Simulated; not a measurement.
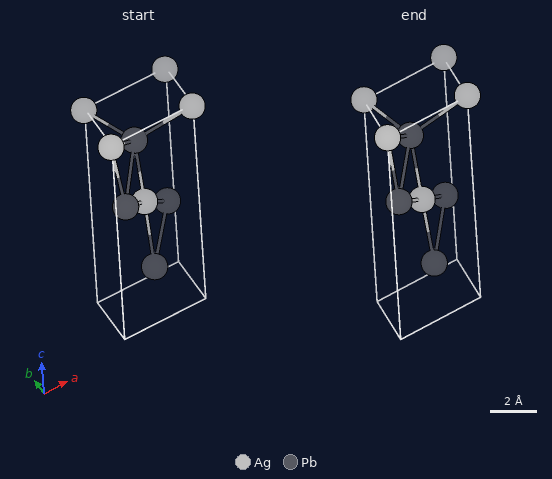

The structure of a crystal of AgPb₂ (a generated structure, set up in P1) (coarse preliminary run) before (left) and after (right) a relaxation, at one scale.

The picture is a ball-and-stick view of the cell of the calculation, reduced to other axes, seen slightly off an axis. Lengths and directions refer to the drawn axes.

The calculation used DFT PBE, scalar-relativistic, plane waves, PAW.

The input:
```yaml
crystal:
  lattice:
    - [0.0468582071, 3.5076187822, 3.4241261362]
    - [3.5696608728, 3.5575962626, -0.0031192734]
    - [-3.5102092543, 7.0588601801, -3.5146069591]
  atoms:
    - { symbol: Ag, position: [-0.0102609306, -0.0065756454, 1.0079595976] }
    - { symbol: Ag, position: [0.5003135352, 0.5057258836, 0.4869639246] }
    - { symbol: Pb, position: [0.3798969692, 0.3508421158, 0.8762439151] }
    - { symbol: Pb, position: [0.8792587708, 0.9004421376, 0.3657225644] }
    - { symbol: Pb, position: [0.1189642783, 0.1220227892, 0.6385113651] }
    - { symbol: Pb, position: [0.6318273771, 0.6275427192, 0.1245986332] }
basis:
  ecutwfc: 420
kpoints:
  mp_grid: { grid: [6, 6, 6] }
hamiltonian:
  xc: pbe
scf:
  occupations: { method: gaussian, width: 0.2 }
  lower_state_search: "off"
output:
  forces: true
  stress: true
  eigenvalues: true
relax:
  adjacent_minimum: "off"
  f_tol: 0.025
  max_steps: 60
  cell: { stress_tol: 0.25 }
```

Run as
```bash
dft run input.yaml --threads 1 --pin off --max-ram 2048MiB --backend cpu --events-out ev --progress --plain --runs-dir out
```

Describe what moved and what it gained.

Answer. The run was cut off at its time limit before the relaxation converged, so the last structure is only a point on the way. Over 2 geometry steps the energy falls by 16.9 meV per atom. Largest force component: 0.38 eV/Å at the start, 0.049 eV/Å at the end. Pressure: 1.25 GPa at the start and 0.23 GPa at the end. The largest move relative to the cell is that of Ag2, 0.14 Å along [1 1 −2]. By element the largest moves are Ag 0.14 Å, Pb 0.13 Å. The volume changes by +1.3 %, with a 4.902 → 4.958 Å (+1.1 %), b 4.915 → 4.919 Å (+0.1 %), c 8.568 → 8.889 Å (+3.7 %), α 74.3° → 74.0°, β 74.2° → 73.9°, γ 61.8° → 58.2°. Near-neighbour distances that change, for instance: Pb3–Pb6 3.438 → 3.683 Å, Ag1–Pb4 2.912 → 3.100 Å, Pb4–Pb5 3.727 → 3.546 Å, Ag2–Pb6 2.945 → 3.111 Å. The space group stays P1 (No. 1). Cost: 7.1 min on 1 thread of Arm Neoverse V1 (shared host), peak memory 0.93 GiB.
